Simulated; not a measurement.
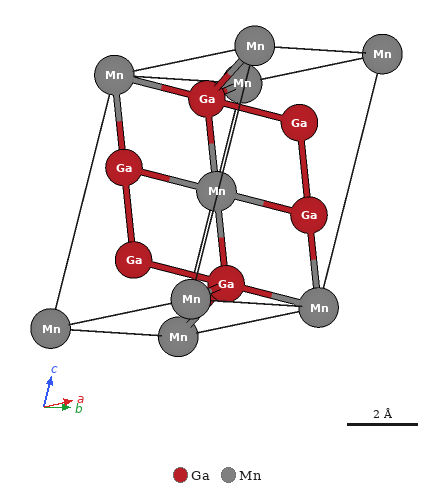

Fig. 1: The input geometry (ball-and-stick view of the reduced cell, seen at an oblique angle). Near neighbours in the crystal (not all of them lie inside the picture): Ga has 4 Ga at 2.73 Å and 4 Mn at 2.73 Å; Ga has 8 Ga at 2.73 Å; Mn has 8 Ga at 2.73 Å.

**Run report: MnGa3, single-point calculation**

MnGa3 (8 atoms in the cell), computed with DFT PBE, scalar-relativistic, plane waves, PAW, spin-polarised.

The structure was built on a prototype by a generator; it need not be a known phase. It belongs to a series of runs on one base structure; here: volume dafm0: 0.92 V/V0. Figures and captions count atoms from 1; the log counts them from 0 in places.

### Input
```yaml
crystal:
  lattice:
    - [0.0, 3.1577070933, 3.1577070933]
    - [3.1577070933, 0.0, 3.1577070933]
    - [6.3154141866, 6.3154141866, 0.0]
  atoms:
    - { symbol: Ga, position: [0.25, 0.25, 0.125] }
    - { symbol: Ga, position: [0.75, 0.75, 0.375] }
    - { symbol: Ga, position: [0.5, 0.5, 0.25] }
    - { symbol: Mn, position: [0.0, 1.0, 1.0], spin: 4.0 }
    - { symbol: Ga, position: [0.25, 0.25, 0.625] }
    - { symbol: Ga, position: [0.75, 0.75, 0.875] }
    - { symbol: Ga, position: [0.5, 0.5, 0.75] }
    - { symbol: Mn, position: [0.0, 1.0, 0.5], spin: -4.0 }
basis:
  ecutwfc: 420
kpoints:
  mp_grid: { grid: [12, 12, 6] }
hamiltonian:
  xc: pbe
scf:
  occupations: { method: gaussian, width: 0.1 }
  lower_state_search: "off"
output:
  forces: true
  stress: true
  eigenvalues: true
  populations: true
magnetization:
  spin_polarized: true
```

Run as:
```bash
dft run input.yaml --threads 1 --pin off --max-ram 2560MiB --backend cpu --events-out ev --progress --plain --runs-dir out
```

### Output
```
Engine: dft, x86_64-unknown-linux-gnu
Pseudopotentials: kind: paw
Pseudopotential: Ga, paw, valence charge 13, recommended cutoff 420 eV (normal), Ga.paw
Pseudopotential: Mn, paw, valence charge 15, recommended cutoff 420 eV (normal), Mn.paw
Functional definition: PBE
  parameter kappa = 0.804
  parameter beta = 0.06672455060314922
  exchange = pbe_x(kappa = kappa, mu = beta*pi^2/3)
  correlation = pbe_c(beta = beta)
Crystal: 8 atoms, lattice volume = 125.943 Å³
Basis set: ecut = 420 eV, 2467 PW (Γ), exchange–correlation on 60×60×120 points (8 copies of the dense FFT grid, shifted against one another)
Bands: 70, of which v1, the nominal top of the filled ones, is band 54 counted from 1 (53 counted from 0)
Symmetry: 12 space group operations
Space group: R-3m (ITA 166), of the structure as read, at distance tolerance 5.0e-5 Å
Magnetic group: BNS 166.102 (UNI 1332), of the structure as read, at distance tolerance 5.0e-5 Å
k-points: 98 of 864
Non-local potential: Ga, projectors of the file, l = 0: 2, l = 1: 2, l = 2: 3, l = 3: 1
Non-local potential: Mn, projectors of the file, l = 0: 3, l = 1: 2, l = 2: 3, l = 3: 1
PAW form: soft (Blöchl's): semilocal exchange-correlation on the pseudo side does not see the compensation charge
PAW one-centre angular grid: Ga, 590 points (default); XC on 64 Gauss nodes
PAW one-centre angular grid: Mn, 590 points (default); XC on 64 Gauss nodes
Initial density: superposition of atomic densities (chi_scale 0.1, normalization cell)
Starting moments: Σ|m| = 8 μB on 2 of 8 sites
Starting magnetic order: antiferromagnet; a translation exchanges its spin sublattices: spin-degenerate at every k-point
Initial wavefunctions: pseudopotential atomic-orbital guess
Functional: x = pbe(κ = 0.804, μ = 0.2195149727645171), c = pbe(β = 0.06672455060314922)
SCF iter   1: F=—  HF=-30495.444091 eV  |F-HF|=—  |Δ(HF+E_count)|=         —  Δρ=5.40e-2 (↑5.40e-2 ↓5.40e-2)  dr2=1.37e1  dr2_m=9.84e-1  M=0.000 μB ∫|m|=6.599 μB  β_m=0.30  ethr=3.10e-3  ⟨swp⟩=5.5  Hψ=22334  notcnv=0  defer=91
preconditioner: auto → Kerker (q_TF=auto, 2.659 Å⁻¹)  [metal: Δε(μ)=0.006 eV  Ē_g=13.815 eV  σ=0.100 eV  W_gap=0.04  n_scr=36 (ndim 8)  ℏωp=31.7 eV  f_vac=0.000  D(μ)=8.34/eV (n_scr^D=98)]
spin=Collinear: Kerker preconditioning applied to the charge; magnetization (m = ρ↑ − ρ↓) channel mixes plain (no charge-response kernel on spin).
SCF iter   2: F=—  HF=-30494.449424 eV  |F-HF|=—  |Δ(HF+E_count)|=   9.95e-1  Δρ=2.27e-2 (↑2.27e-2 ↓2.27e-2)  dr2=1.28e0  dr2_m=1.69e-1  M=0.000 μB ∫|m|=7.775 μB  β_m=0.30  ethr=3.10e-3  ⟨swp⟩=3.1  Hψ=16933  notcnv=0  defer=763
Mixer restart at iter 2: flushing history
spin-set hold released at iteration 2 (the charge has settled, or the pull on large starting moments outlasts its swing): the magnetisation degrees of freedom join the quasi-Newton model from the next iteration; the mixer history was flushed
SCF iter   3: F=—  HF=-30494.250669 eV  |F-HF|=—  |Δ(HF+E_count)|=   1.99e-1  Δρ=1.33e-2 (↑1.33e-2 ↓1.33e-2)  dr2=5.64e-1  dr2_m=1.14e-1  M=0.000 μB ∫|m|=7.570 μB  β_m=0.34  ethr=1.18e-3  ⟨swp⟩=3.0  Hψ=10188  notcnv=0  defer=785
SCF iter   4: F=—  HF=-30494.204114 eV  |F-HF|=—  |Δ(HF+E_count)|=   4.66e-2  Δρ=9.24e-3 (↑9.24e-3 ↓9.24e-3)  dr2=2.19e-1  dr2_m=5.06e-2  M=0.000 μB ∫|m|=7.636 μB  β_m=0.65  ethr=5.23e-4  ⟨swp⟩=2.0  Hψ=6978  notcnv=0  defer=785
SCF iter   5: F=—  HF=-30494.158498 eV  |F-HF|=—  |Δ(HF+E_count)|=   4.56e-2  Δρ=2.45e-3 (↑2.45e-3 ↓2.45e-3)  dr2=2.23e-2  dr2_m=1.59e-3  M=0.000 μB ∫|m|=7.663 μB  β_m=0.72  ethr=2.03e-4  ⟨swp⟩=3.0  Hψ=11665  notcnv=0  defer=785
SCF iter   6: F=—  HF=-30494.154947 eV  |F-HF|=—  |Δ(HF+E_count)|=   3.55e-3  Δρ=9.74e-4 (↑9.74e-4 ↓9.74e-4)  dr2=2.60e-3  dr2_m=5.07e-5  M=0.000 μB ∫|m|=7.669 μB  β_m=0.67  ethr=2.06e-5  ⟨swp⟩=2.0  Hψ=12495  notcnv=0  defer=781
SCF iter   7: F=—  HF=-30494.154095 eV  |F-HF|=—  |Δ(HF+E_count)|=   8.52e-4  Δρ=2.79e-4 (↑2.79e-4 ↓2.79e-4)  dr2=2.77e-4  dr2_m=7.33e-6  M=0.000 μB ∫|m|=7.662 μB  β_m=0.83  ethr=2.41e-6  ⟨swp⟩=2.0  Hψ=10613  notcnv=0  defer=781
SCF iter   8: F=—  HF=-30494.154131 eV  |F-HF|=—  |Δ(HF+E_count)|=   3.60e-5  Δρ=2.19e-4 (↑2.19e-4 ↓2.19e-4)  dr2=2.31e-4  dr2_m=9.78e-7  M=0.000 μB ∫|m|=7.662 μB  β_m=0.91  ethr=2.56e-7  ⟨swp⟩=1.0  Hψ=6189  notcnv=0  defer=781
SCF iter   9: F=—  HF=-30494.154111 eV  |F-HF|=—  |Δ(HF+E_count)|=   1.98e-5  Δρ=3.41e-5 (↑3.41e-5 ↓3.41e-5)  dr2=2.11e-6  dr2_m=8.45e-7  M=0.000 μB ∫|m|=7.665 μB  β_m=0.96  ethr=2.14e-7  ⟨swp⟩=2.0  Hψ=6952  notcnv=0  defer=781
SCF iter  10: F=—  HF=-30494.154114 eV  |F-HF|=—  |Δ(HF+E_count)|=   2.61e-6  Δρ=1.14e-5 (↑1.14e-5 ↓1.14e-5)  dr2=4.34e-7  dr2_m=3.32e-8  M=0.000 μB ∫|m|=7.665 μB  β_m=0.93  ethr=1.95e-9  ⟨swp⟩=2.0  Hψ=10851  notcnv=0  defer=781
SCF iter  11: F=—  HF=-30494.154114 eV  |F-HF|=—  |Δ(HF+E_count)|=   4.43e-8  Δρ=7.50e-6 (↑7.50e-6 ↓7.50e-6)  dr2=2.14e-7  dr2_m=5.49e-9  M=0.000 μB ∫|m|=7.665 μB  β_m=0.75  ethr=9.26e-11  ⟨swp⟩=10.2  Hψ=32167  notcnv=0
SCF iter  12: F=-30494.154114 eV  HF=-30494.154114 eV  |F-HF|=1.24e-10  |Δ(HF+E_count)|=   8.57e-8  Δρ=1.36e-6 (↑1.36e-6 ↓1.36e-6)  dr2=3.41e-9  dr2_m=8.32e-10  M=0.000 μB ∫|m|=7.665 μB  ethr=9.26e-11  ⟨swp⟩=2.4  Hψ=22434  notcnv=0
SCF 1 converged in 12 iterations: F = -30494.154114 eV  dr2 = 3.41e-9
  greatest PAW one-centre occupation: 1.002 electrons in one spin orbital (limit 2), on the Mn atom at site 7 (counted from 0), in its partial waves of l = 1
```

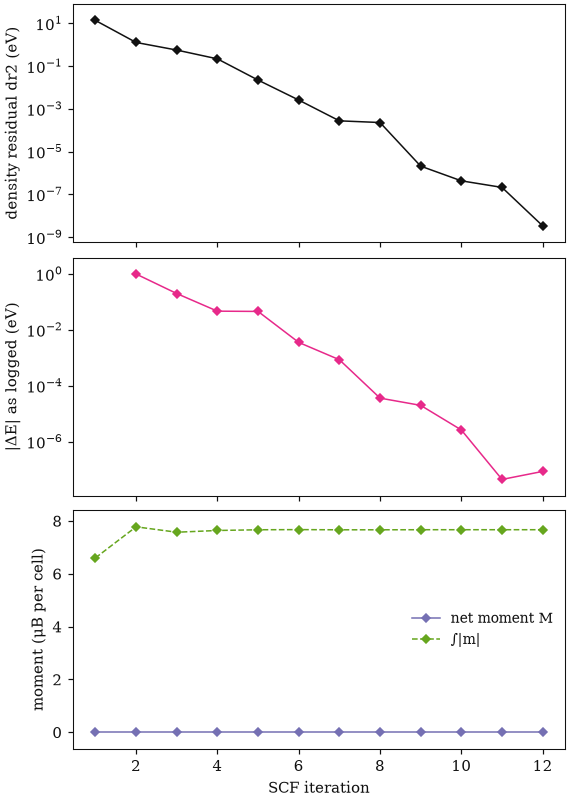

Fig. 2: Convergence of the self-consistent field: density residual dr2, size of the energy change and magnetic moment against the SCF iteration. The residual falls at every step. The net moment stays at 0.0 μB per cell.

```
SCF converged after 12 iterations
Magnetization: 0.0000 μB (54.0000 up, 54.0000 down)
Absolute magnetization: 7.6684 μB (∫|ρ↑−ρ↓|, with the PAW one-centre terms)
Spin contamination: 3.8435 ħ² per cell (⟨S²⟩ above its minimum at these occupations)
Per-site moments (μB) at R_I (Å): [(-0.008343793373773249, 1.128045006209599), (0.008343793373772973, 1.1280450062095988), (-8.587274946352447e-17, 1.1280450062095988), (3.417912274325023, 1.1280450062095988), (0.008343793373773686, 1.1280450062095988), (-0.00834379337377305, 1.1280450062095988), (8.591826213784613e-17, 1.1280450062095988), (-3.4179122743250234, 1.128045006209599)]
Free energy (F): -30494.154114 eV
Harris-Foulkes:  -30494.154114 eV  (|F-HF|=1.24e-10)
Internal energy: -30494.125843 eV  (E = F + TS)
E sigma→0 (E₀):  -30494.139978 eV
Entropy (-TS):   -0.028270 eV (-3.534 meV/atom)
Fermi energy:    12.794640 eV
--- Per-component energies (eV) ---
  E_band       = -537.627891
  E_kinetic    = 1304.574979
  E_local      = -13894.780510  (includes V_loc(G=0)·N_el)
  E_nonlocal   = 3034.776513
  E_hartree    = 6357.547809
  E_xc         = -644.731517
  E_vxc        = -641.867341  (∫ρ·V_xc dr)
  E_paw        = -14528.185908  (= ΣΔE_a)
  E_vpaw       = -3055.424713  (= ΣTr[D̂ρ^β])
  E_aug_tail   = -0.000857  (compensation charges beyond the density's cutoff)
  E_ewald      = -12123.326353
  E_smearing   = -0.028270  (= −TS)
  E_closure    = 0.000000  (closes the sum)
  Σ components = -30494.154114   (vs F -30494.154114, Δ=0.00e0)
--- Forces (eV/Å), atoms counted from 1 ---
  atom   1  Ga     0.00967609     0.00967609    -0.00967609
  atom   2  Ga    -0.00967609    -0.00967609     0.00967609
  atom   3  Ga     0.00000000     0.00000000    -0.00000000
  atom   4  Mn     0.00000000     0.00000000     0.00000000
  atom   5  Ga     0.00967609     0.00967609    -0.00967609
  atom   6  Ga    -0.00967609    -0.00967609     0.00967609
  atom   7  Ga    -0.00000000    -0.00000000     0.00000000
  atom   8  Mn     0.00000000     0.00000000    -0.00000000
  max |Σ_I F_I| component: 3.81e-18 eV/Å
--- Stress (GPa, compression-positive) ---
        5.105483       0.634025      -0.634025
        0.634025       5.105483      -0.634025
       -0.634025      -0.634025       5.105483
  P = ⅓ Tr σ = 5.1055 GPa (51.055 kbar)
--- Band table (eV; the first three rows and the last of 196) ---
  k-point 0 ↑: bands = ["-68.1854", "-64.5452", "-36.9841", "-36.9841", "-36.8904", "-33.3881", "-33.3881", "-33.3673", "-2.4444", "-2.4444", "-2.4423", "-2.4423", "-2.4081", "-2.3964", "-2.3964", "-2.3952", "-2.3474", "-2.3474", "-2.2473", "-2.2473", "-2.2469", "-2.1783", "-2.1783", "-2.1749", "-2.1439", "-2.1439", "-2.1165", "-2.1041", "-2.1041", "-2.0885", "-2.0885", "-2.0321", "-2.0321", "-2.0314", "-2.0188", "-2.0188", "-2.0137", "-2.0137", "1.0800", "3.6343", "4.3264", "9.2884", "9.2884", "9.6883", "9.8996", "9.8996", "10.7445", "11.1013", "11.1013", "11.1790", "11.5875", "12.5329", "12.5329", "12.7831", "12.7831", "13.3038", "13.3064", "13.3158", "13.3158", "14.5372", "14.5372", "14.5751", "15.7247", "15.7247", "16.0304", "16.2280", "16.2280", "16.2384", "19.1767", "19.9540"]
  k-point 1 ↑: bands = ["-68.1854", "-64.5452", "-36.9841", "-36.9841", "-36.8904", "-33.3881", "-33.3881", "-33.3673", "-2.4399", "-2.4399", "-2.4392", "-2.4392", "-2.4122", "-2.4008", "-2.4003", "-2.4003", "-2.3560", "-2.3560", "-2.2424", "-2.2424", "-2.2355", "-2.1828", "-2.1828", "-2.1624", "-2.1385", "-2.1385", "-2.1229", "-2.1049", "-2.1049", "-2.0855", "-2.0855", "-2.0384", "-2.0377", "-2.0377", "-2.0178", "-2.0178", "-2.0123", "-2.0123", "1.1601", "3.0500", "5.0427", "9.2955", "9.2955", "9.3328", "9.9361", "9.9361", "10.7043", "10.9763", "10.9763", "11.1210", "11.8121", "12.4711", "12.4711", "12.5151", "12.9773", "12.9773", "13.3088", "13.3088", "13.9999", "14.6720", "14.6720", "14.9395", "15.4648", "15.4648", "15.5117", "16.3674", "16.3674", "16.8065", "18.2097", "19.4517"]
  k-point 2 ↑: bands = ["-68.1854", "-64.5452", "-36.9841", "-36.9841", "-36.8904", "-33.3881", "-33.3881", "-33.3673", "-2.4328", "-2.4328", "-2.4247", "-2.4247", "-2.4187", "-2.4117", "-2.4098", "-2.4098", "-2.3771", "-2.3771", "-2.2297", "-2.2297", "-2.2080", "-2.1955", "-2.1955", "-2.1489", "-2.1259", "-2.1259", "-2.1244", "-2.1077", "-2.1077", "-2.0776", "-2.0776", "-2.0587", "-2.0500", "-2.0500", "-2.0159", "-2.0159", "-2.0108", "-2.0108", "1.4003", "2.3587", "6.1200", "8.4336", "9.3093", "9.3093", "10.0365", "10.0365", "10.6312", "10.7286", "10.7286", "11.2172", "11.4907", "12.4109", "12.4109", "12.9733", "13.0784", "13.0784", "13.6244", "13.6244", "13.8857", "14.6887", "14.7477", "14.7477", "15.1047", "15.1047", "15.9661", "16.6978", "16.6978", "17.1623", "17.9250", "18.3001"]
  k-point 97 ↓: bands = ["-68.1854", "-64.5452", "-36.9845", "-36.9845", "-36.8904", "-33.3885", "-33.3885", "-33.3673", "-2.4460", "-2.4452", "-2.4423", "-2.4398", "-2.4286", "-2.4273", "-2.3682", "-2.3665", "-2.3247", "-2.3231", "-2.2182", "-2.2181", "-2.1922", "-2.1887", "-2.1667", "-2.1643", "-2.1434", "-2.1434", "-2.1400", "-2.1396", "-2.1023", "-2.1002", "-2.0807", "-2.0804", "-2.0640", "-2.0636", "-2.0268", "-2.0260", "-1.9975", "-1.9952", "4.3659", "4.3723", "5.2375", "5.2761", "6.4434", "6.5048", "8.6677", "8.8288", "9.9041", "10.1552", "10.3297", "10.5905", "10.9171", "11.5898", "11.6464", "12.5384", "13.2659", "13.5030", "13.8366", "13.8373", "15.2281", "15.6300", "16.2187", "16.3179", "16.9681", "17.1551", "17.4999", "17.5662", "19.1854", "19.3602", "19.3992", "19.4458"]
--- Löwdin populations: 8 sites ---
  site symbol       q [e]    m [muB]
     0     Ga     13.2722    -0.0040
     1     Ga     13.2722     0.0040
     2     Ga     13.1173    -0.0000
     3     Mn     14.1894     3.5962
     4     Ga     13.2722     0.0040
     5     Ga     13.2722    -0.0040
     6     Ga     13.1173    -0.0000
     7     Mn     14.1894    -3.5962
  spilling = 0.002759 (of n_electrons = 108.000000)
```

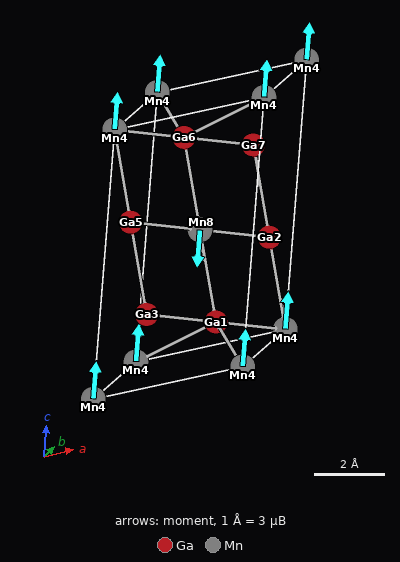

Fig. 3: Magnetic moments of the sites as teal arrows (ball-and-stick view of the reduced cell, seen slightly off an axis; atoms are numbered from 1 in the order of the input); small moments hardly show. The run is collinear, so the axis drawn is arbitrary. Site moments: Mn8 (−3.42 μB); Mn4 (3.42 μB). They are counted near the atoms and needn't add up to the moment of the cell.

### Key numbers

- outcome: converged
- space group (tolerance 0.01 Å): Fm-3m (225)
- electrons treated: 108
- free energy: −30494.1541 eV
- Fermi energy: 12.795 eV
- gap on the k-point mesh: none (metallic)
- net moment of the cell: 0.00 μB
- integrated absolute moment: 7.67 μB
- pressure: 5.11 GPa
- largest force (length of the vector): 0.017 eV/Å
- hardware: 1 thread of Intel Xeon (Granite Rapids), 32 GiB of memory available, shared host
- wall time: 43 s
- peak memory: 1.2 GiB

### Remarks

The cell is under a pressure of 5.1 GPa at this level, so it is not at its equilibrium volume.
